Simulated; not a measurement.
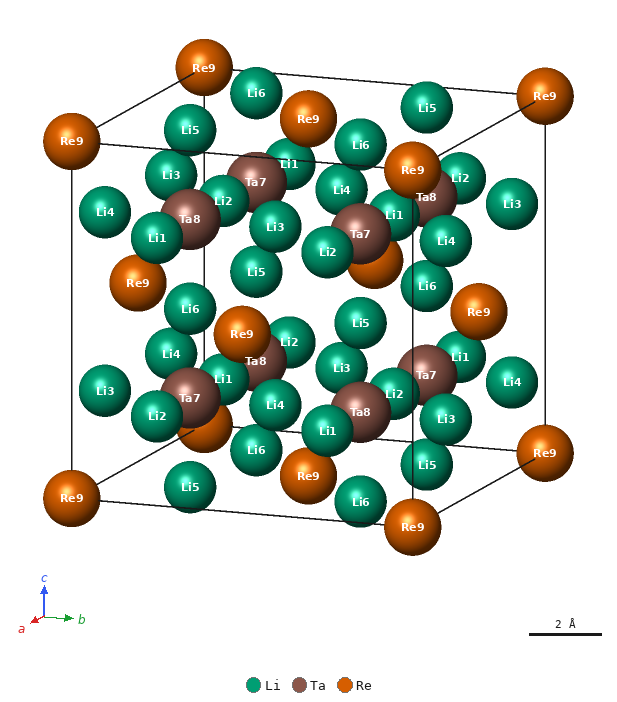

Figure 1. The starting structure (spheres-only view of the cell 4 times as large as that of the calculation, set on its symmetry axes, seen slightly off an axis; atoms are numbered from 1 in the order of the input). An atom can appear more than once, as a periodic image.

Li$_{6}$Ta$_{2}$Re: geometry relaxation (part 1 of 2)

System: Li$_{6}$Ta$_{2}$Re (Fm-3m, 9 atoms in the cell).
Method: DFT PBE, scalar-relativistic, plane waves, PAW, spin-polarised.

The structure was made by a generator, so it may or may not be a known phase. Figures and captions count atoms from 1; the log counts them from 0 in places.

## The input
```yaml
crystal:
  lattice:
    - [0.0, 5.1268543788, 5.1268543788]
    - [5.1268543788, 0.0, 5.1268543788]
    - [5.1268543788, 5.1268543788, 0.0]
  atoms:
    - { symbol: Li, position: [0.0, 0.5, 0.5], spin: -0.21 }
    - { symbol: Li, position: [0.5, 0.0, 0.0], spin: -0.21 }
    - { symbol: Li, position: [0.5, 0.0, 0.5], spin: -0.21 }
    - { symbol: Li, position: [0.0, 0.5, 0.0], spin: -0.21 }
    - { symbol: Li, position: [0.5, 0.5, 0.0], spin: -0.21 }
    - { symbol: Li, position: [0.0, 0.0, 0.5], spin: -0.21 }
    - { symbol: Ta, position: [0.75, 0.75, 0.75], spin: -2.16 }
    - { symbol: Ta, position: [0.25, 0.25, 0.25], spin: -2.16 }
    - { symbol: Re, position: [0.0, 0.0, 0.0], spin: 4.1 }
basis:
  ecutwfc: 420
kpoints:
  mp_grid: { grid: [6, 6, 6] }
hamiltonian:
  xc: pbe
scf:
  occupations: { method: gaussian, width: 0.1 }
output:
  forces: true
  stress: true
  eigenvalues: true
  populations: true
  write_density: true
  write_potential: true
  elf: true
  volumetric_format: npy
magnetization:
  spin_polarized: true
relax:
  adjacent_minimum: "off"
  f_tol: 0.01
  max_steps: 80
  cell: { stress_tol: 0.05 }
```

Command:
```bash
dft run input.yaml --threads 1 --pin off --max-ram 2560MiB --backend cpu --events-out ev --progress --plain --runs-dir out
```

## Output
```
Engine: dft, x86_64-unknown-linux-gnu
Pseudopotentials: kind: paw
Pseudopotential: Li, paw, valence charge 3, recommended cutoff 420 eV (normal), Li.paw
Pseudopotential: Ta, paw, valence charge 13, recommended cutoff 420 eV (normal), Ta.paw
Pseudopotential: Re, paw, valence charge 15, recommended cutoff 420 eV (normal), Re.paw
Functional definition: PBE
  parameter kappa = 0.804
  parameter beta = 0.06672455060314922
  exchange = pbe_x(kappa = kappa, mu = beta*pi^2/3)
  correlation = pbe_c(beta = beta)
Crystal: 9 atoms, lattice volume = 269.515 Å³
Basis set: ecut = 420 eV, 5209 PW (Γ), exchange–correlation on 100×100×100 points (8 copies of the dense FFT grid, shifted against one another)
Bands: 44, of which v1, the nominal top of the filled ones, is band 30 counted from 1 (29 counted from 0)
Symmetry: 48 space group operations
Space group: Fm-3m (ITA 225), of the structure as read, at distance tolerance 6.5e-5 Å
Magnetic group: BNS 225.116 (UNI 1618), of the structure as read, at distance tolerance 6.5e-5 Å
k-points: 16 of 216
Non-local potential: Li, projectors of the file, l = 0: 3, l = 1: 2, l = 2: 1
Non-local potential: Ta, projectors of the file, l = 0: 3, l = 1: 2, l = 2: 2, l = 3: 1
Non-local potential: Re, projectors of the file, l = 0: 3, l = 1: 2, l = 2: 2, l = 3: 1
PAW form: soft (Blöchl's): semilocal exchange-correlation on the pseudo side does not see the compensation charge
PAW one-centre angular grid: Li, 110 points (default); XC on 64 Gauss nodes
PAW one-centre angular grid: Ta, 590 points (default); XC on 64 Gauss nodes
PAW one-centre angular grid: Re, 590 points (default); XC on 64 Gauss nodes
Initial density: superposition of atomic densities (chi_scale 0.1, normalization cell, long waves kept (reshape's long-wave potential 0.03 eV rms))
Starting moments: Σ|m| = 9.68 μB on 9 of 9 sites
Initial wavefunctions: pseudopotential atomic-orbital guess
Functional: x = pbe(κ = 0.804, μ = 0.2195149727645171), c = pbe(β = 0.06672455060314922)
SCF iter   1: F=—  HF=-31942.073562 eV  |F-HF|=—  |Δ(HF+E_count)|=         —  Δρ=3.09e-2 (↑3.09e-2 ↓2.72e-2)  dr2=3.12e1  dr2_m=3.84e-1  M=-2.558 μB ∫|m|=10.163 μB  β_m=0.30  ethr=3.10e-3  ⟨swp⟩=7.2  Hψ=5658  notcnv=0  defer=2
Mixer restart at iter 1: flushing history
preconditioner: auto → Kerker (q_TF=auto, 2.118 Å⁻¹)  [metal: Δε(μ)=0.007 eV  Ē_g=2.904 eV  σ=0.100 eV  W_gap=0.04  n_scr=50 (ndim 8)  ℏωp=10.8 eV  f_vac=0.022  D(μ)=14.20/eV (n_scr^D=136)]
spin=Collinear: Kerker preconditioning applied to the charge; magnetization (m = ρ↑ − ρ↓) channel mixes plain (no charge-response kernel on spin).
SCF iter   2: F=—  HF=-31942.046915 eV  |F-HF|=—  |Δ(HF+E_count)|=   2.66e-2  Δρ=2.15e-2 (↑1.53e-2 ↓2.15e-2)  dr2=1.41e1  dr2_m=1.83e-1  M=-2.935 μB ∫|m|=10.956 μB  β_m=0.57  ethr=3.10e-3  ⟨swp⟩=3.0  Hψ=3166  notcnv=0  defer=77
SCF iter   3: F=—  HF=-31940.617006 eV  |F-HF|=—  |Δ(HF+E_count)|=    1.43e0  Δρ=8.44e-3 (↑8.44e-3 ↓6.38e-3)  dr2=8.32e-1  dr2_m=3.59e-2  M=-4.227 μB ∫|m|=12.436 μB  β_m=0.78  ethr=3.10e-3  ⟨swp⟩=3.8  Hψ=3100  notcnv=0  defer=75
SCF iter   4: F=—  HF=-31941.409254 eV  |F-HF|=—  |Δ(HF+E_count)|=   7.92e-1  Δρ=2.96e-3 (↑2.78e-3 ↓2.96e-3)  dr2=1.25e-1  dr2_m=1.22e-2  M=-4.656 μB ∫|m|=12.697 μB  β_m=0.89  ethr=1.41e-3  ⟨swp⟩=2.9  Hψ=2781  notcnv=0  defer=133
SCF iter   5: F=—  HF=-31941.491315 eV  |F-HF|=—  |Δ(HF+E_count)|=         —  Δρ=2.46e-3 (↑1.43e-3 ↓2.46e-3)  dr2=6.75e-2  dr2_m=6.94e-3  M=-5.210 μB ∫|m|=13.330 μB  β_m=0.89  ethr=2.12e-4  ⟨swp⟩=2.0  Hψ=1897  notcnv=0  defer=133
Mixer restart at iter 5: flushing history
SCF iter   6: F=—  HF=-31941.494641 eV  |F-HF|=—  |Δ(HF+E_count)|=   3.33e-3  Δρ=9.63e-4 (↑7.43e-4 ↓9.63e-4)  dr2=2.55e-2  dr2_m=6.67e-4  M=-5.380 μB ∫|m|=13.469 μB  β_m=0.95  ethr=1.14e-4  ⟨swp⟩=2.0  Hψ=1664  notcnv=0  defer=133
SCF iter   7: F=—  HF=-31941.501647 eV  |F-HF|=—  |Δ(HF+E_count)|=   7.01e-3  Δρ=7.11e-4 (↑4.03e-4 ↓7.11e-4)  dr2=9.24e-3  dr2_m=2.70e-4  M=-5.573 μB ∫|m|=13.566 μB  β_m=0.97  ethr=4.32e-5  ⟨swp⟩=2.0  Hψ=1768  notcnv=0  defer=133
SCF iter   8: F=—  HF=-31941.505393 eV  |F-HF|=—  |Δ(HF+E_count)|=   3.75e-3  Δρ=3.47e-4 (↑3.02e-4 ↓3.47e-4)  dr2=3.33e-3  dr2_m=9.98e-5  M=-5.672 μB ∫|m|=13.630 μB  β_m=0.99  ethr=1.57e-5  ⟨swp⟩=1.9  Hψ=1644  notcnv=0  defer=133
SCF iter   9: F=—  HF=-31941.509388 eV  |F-HF|=—  |Δ(HF+E_count)|=   4.00e-3  Δρ=2.52e-4 (↑1.03e-4 ↓2.52e-4)  dr2=6.80e-4  dr2_m=4.62e-5  M=-5.825 μB ∫|m|=13.740 μB  β_m=0.99  ethr=5.65e-6  ⟨swp⟩=2.0  Hψ=1895  notcnv=0  defer=133
SCF iter  10: F=—  HF=-31941.510115 eV  |F-HF|=—  |Δ(HF+E_count)|=   7.27e-4  Δρ=7.75e-5 (↑4.38e-5 ↓7.75e-5)  dr2=1.04e-4  dr2_m=4.03e-6  M=-5.857 μB ∫|m|=13.756 μB  β_m=1.00  ethr=1.15e-6  ⟨swp⟩=2.0  Hψ=1811  notcnv=0  defer=133
SCF iter  11: F=—  HF=-31941.510377 eV  |F-HF|=—  |Δ(HF+E_count)|=   2.62e-4  Δρ=2.46e-5 (↑2.46e-5 ↓2.20e-5)  dr2=1.04e-5  dr2_m=3.06e-7  M=-5.864 μB ∫|m|=13.761 μB  β_m=1.00  ethr=1.76e-7  ⟨swp⟩=2.3  Hψ=1841  notcnv=0  defer=134
SCF iter  12: F=—  HF=-31941.510401 eV  |F-HF|=—  |Δ(HF+E_count)|=   2.34e-5  Δρ=1.98e-5 (↑1.03e-5 ↓1.98e-5)  dr2=4.37e-6  dr2_m=3.00e-7  M=-5.861 μB ∫|m|=13.758 μB  β_m=1.00  ethr=1.77e-8  ⟨swp⟩=2.6  Hψ=1830  notcnv=0  defer=134
SCF iter  13: F=—  HF=-31941.510404 eV  |F-HF|=—  |Δ(HF+E_count)|=   3.08e-6  Δρ=1.15e-5 (↑3.40e-6 ↓1.15e-5)  dr2=1.08e-6  dr2_m=1.05e-7  M=-5.858 μB ∫|m|=13.758 μB  β_m=1.00  ethr=7.41e-9  ⟨swp⟩=2.0  Hψ=1800  notcnv=0  defer=134
SCF iter  14: F=—  HF=-31941.510404 eV  |F-HF|=—  |Δ(HF+E_count)|=   2.51e-7  Δρ=5.02e-6 (↑1.60e-6 ↓5.02e-6)  dr2=2.89e-7  dr2_m=1.44e-8  M=-5.858 μB ∫|m|=13.757 μB  β_m=1.00  ethr=1.84e-9  ⟨swp⟩=2.0  Hψ=1678  notcnv=0  defer=134
SCF iter  15: F=—  HF=-31941.510404 eV  |F-HF|=—  |Δ(HF+E_count)|=   4.48e-8  Δρ=9.16e-7 (↑8.76e-7 ↓9.16e-7)  dr2=9.70e-9  dr2_m=1.20e-9  M=-5.857 μB ∫|m|=13.757 μB  β_m=1.00  ethr=4.90e-10  ⟨swp⟩=2.0  Hψ=1794  notcnv=0  defer=134
SCF iter  16: F=-31941.510404 eV  HF=-31941.510404 eV  |F-HF|=1.02e-9  |Δ(HF+E_count)|=   1.25e-8  Δρ=3.96e-7 (↑3.05e-7 ↓3.96e-7)  dr2=2.18e-9  dr2_m=8.86e-11  M=-5.857 μB ∫|m|=13.757 μB  ethr=1.64e-11  ⟨swp⟩=13.4  Hψ=8338  notcnv=0
SCF 1 converged in 16 iterations: F = -31941.510404 eV  dr2 = 2.18e-9
  greatest PAW one-centre occupation: 1.000 electrons in one spin orbital (limit 2), on the Li atom at site 5 (counted from 0), in its partial waves of l = 0
relax step   1: F+E_penalty+E_count = -31941.51040414 eV  Δ(F+E_penalty+E_count) = +0.000e0 eV  max|allowed force component| = 1.092e-18 eV/Å  Δτ_max = 0.0000 Å  P = +0.010 GPa  Ω = 269.515 Å³  (16 SCF iters, dr2 threshold 1.00e-7 eV, accepted)
Initial density: handed on by an earlier stage of this run
Starting moments: Σ|m| = 9.68 μB on 9 of 9 sites; this step starts from the density that it was given
Initial wavefunctions: pseudopotential atomic-orbital guess (no wavefunctions were taken with the density)
iter 1 solved again at ethr=4.37e-8 eV; its pass at ethr=3.10e-3 eV (dr2=2.58e-5 eV) is discarded
SCF iter   1: F=—  HF=-31941.510538 eV  |F-HF|=—  |Δ(HF+E_count)|=         —  Δρ=2.53e-7 (↑2.53e-7 ↓2.43e-7)  dr2=6.98e-10  dr2_m=6.27e-11  M=-5.857 μB ∫|m|=13.757 μB  β_m=0.65  ethr=4.37e-8  ⟨swp⟩=3.4  Hψ=9391  notcnv=0
eigensolver tolerance schedule: the retry pair's looser diagonalisation over-reported the residual by 36979.08 of it (diagonalisation noise at 1.09 of the residual, at the tolerance the schedule requests for it); recorded, not acted on — ethr = c·dr2/N_el stays at c = 1.0e-1
preconditioner: auto → Kerker (q_TF=auto, 1.655 Å⁻¹)  [metal: Δε(μ)=0.011 eV  Ē_g=3.237 eV  σ=0.100 eV  W_gap=0.06  n_scr=14 (ndim 8)  ℏωp=10.8 eV  f_vac=0.077  D(μ)=9.50/eV (n_scr^D=64)]
spin=Collinear: Kerker preconditioning applied to the charge; magnetization (m = ρ↑ − ρ↓) channel mixes plain (no charge-response kernel on spin).
SCF iter   2: F=—  HF=-31941.510404 eV  |F-HF|=—  |Δ(HF+E_count)|=   1.34e-4  Δρ=1.72e-7 (↑1.72e-7 ↓1.48e-7)  dr2=3.06e-10  dr2_m=2.82e-11  M=-5.857 μB ∫|m|=13.757 μB  β_m=0.65  ethr=1.18e-12  ⟨swp⟩=3.3  Hψ=3119  notcnv=0
SCF iter   3: F=—  HF=-31941.510404 eV  |F-HF|=—  |Δ(HF+E_count)|=   1.43e-9  Δρ=1.01e-7 (↑1.01e-7 ↓8.90e-8)  dr2=5.20e-11  dr2_m=1.43e-11  M=-5.857 μB ∫|m|=13.757 μB  β_m=0.71  ethr=1.00e-12  ⟨swp⟩=2.1  Hψ=1939  notcnv=0
SCF iter   4: F=—  HF=-31941.510404 eV  |F-HF|=—  |Δ(HF+E_count)|=  4.22e-10  Δρ=6.00e-8 (↑5.49e-8 ↓6.00e-8)  dr2=1.81e-11  dr2_m=4.94e-12  M=-5.857 μB ∫|m|=13.757 μB  β_m=0.86  ethr=1.00e-12  ⟨swp⟩=2.0  Hψ=1786  notcnv=0
SCF iter   5: F=-31941.510404 eV  HF=-31941.510404 eV  |F-HF|=7.28e-12  |Δ(HF+E_count)|=  5.82e-11  Δρ=4.49e-8 (↑2.74e-8 ↓4.49e-8)  dr2=2.62e-11  dr2_m=1.68e-12  M=-5.857 μB ∫|m|=13.757 μB  ethr=1.00e-12  ⟨swp⟩=5.5  Hψ=5744  notcnv=0
SCF 2 converged in 5 iterations: F = -31941.510404 eV  dr2 = 2.62e-11
  greatest PAW one-centre occupation: 1.000 electrons in one spin orbital (limit 2), on the Li atom at site 1 (counted from 0), in its partial waves of l = 0
relax step   2: F+E_penalty+E_count = -31941.51040414 eV  Δ(F+E_penalty+E_count) = -2.488e-9 eV  max|allowed force component| = 2.377e-18 eV/Å  Δτ_max = 0.0000 Å  P = +0.010 GPa  Ω = 269.515 Å³  stress off target by 9.66e-3 GPa  SCF on the basis re-selected at this cell (its energy is not comparable with the rows above)  (5 SCF iters)
```

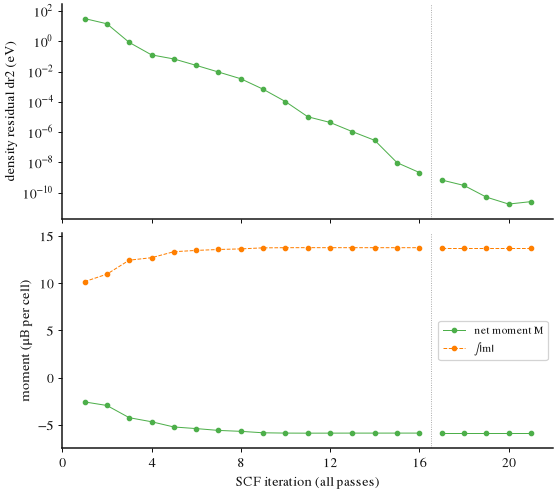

Figure 2. Convergence of the self-consistent field: density residual dr2 and magnetic moment against the SCF iteration. The dotted lines part the SCF passes of the relaxation: geometry steps, rejected trials and re-solves on a re-selected basis. The passes take 16 and 5 iterations. The net moment goes from −2.6 to −5.9 μB per cell.

```
basis re-selected at this cell: Δ(F+E_penalty+E_count) = -2.488e-9 eV, ΔP = -0.000 GPa vs the last step (what re-selecting the basis moved, of the pressure what is left beyond the Pulay correction that the steps carried, after the strain that the cell walked since its last selection, with what the two solves' SCF thresholds leave and, on support functions, any second-order correction that the steps lacked; it is no measure of the basis error at this ecutwfc). This SCF's stress stands 9.66e-3 GPa from its target on what of the cell is left free (relax.cell.stress_tol is 5.00e-2 GPa) and its largest allowed force component is 2.38e-18 eV/Å (relax.f_tol is 1.00e-2 eV/Å): within both
SCF converged after 5 iterations
Magnetization: -5.8568 μB (26.5716 up, 32.4284 down)
Absolute magnetization: 13.7568 μB (∫|ρ↑−ρ↓|, with the PAW one-centre terms)
Spin contamination: 3.5690 ħ² per cell (⟨S²⟩ above its minimum at these occupations)
Per-site moments (μB) at R_I (Å): [(-0.18775586382920836, 1.0574137156274999), (-0.18775586382920917, 1.0574137156275), (-0.18775586382920845, 1.0574137156274999), (-0.18775586382920864, 1.0574137156275), (-0.18775586382920867, 1.0574137156274999), (-0.1877558638292089, 1.0574137156275), (-1.9609528660856859, 1.0574137156274999), (-1.960952866085686, 1.0574137156275), (3.7256434009821477, 1.4954088176797375)]
Free energy (F): -31941.510404 eV
Harris-Foulkes:  -31941.510404 eV  (|F-HF|=7.28e-12)
Internal energy: -31941.462910 eV  (E = F + TS)
E sigma→0 (E₀):  -31941.486657 eV
Entropy (-TS):   -0.047494 eV (-5.277 meV/atom)
Fermi energy:    2.921754 eV
--- Per-component energies (eV) ---
  E_band       = -1505.293686
  E_kinetic    = 1391.311863
  E_local      = -5746.099824  (includes V_loc(G=0)·N_el)
  E_nonlocal   = -108.509006
  E_hartree    = 2089.170559
  E_xc         = -889.268164
  E_vxc        = -774.531305  (∫ρ·V_xc dr)
  E_paw        = -25580.298501  (= ΣΔE_a)
  E_vpaw       = -445.806926  (= ΣTr[D̂ρ^β])
  E_aug_tail   = 0.000219  (compensation charges beyond the density's cutoff)
  E_ewald      = -3097.770055
  E_smearing   = -0.047494  (= −TS)
  E_closure    = 0.000000  (closes the sum)
  Σ components = -31941.510404   (vs F -31941.510404, Δ=0.00e0)
```

Run time: the PBE cell relaxation behind this (9 atoms in its input) needed 31 s (wall time) on one thread of Intel Xeon 6985P-C (Granite Rapids), with a peak memory of 0.79 GiB. The host was shared with other jobs. The program was a development build.
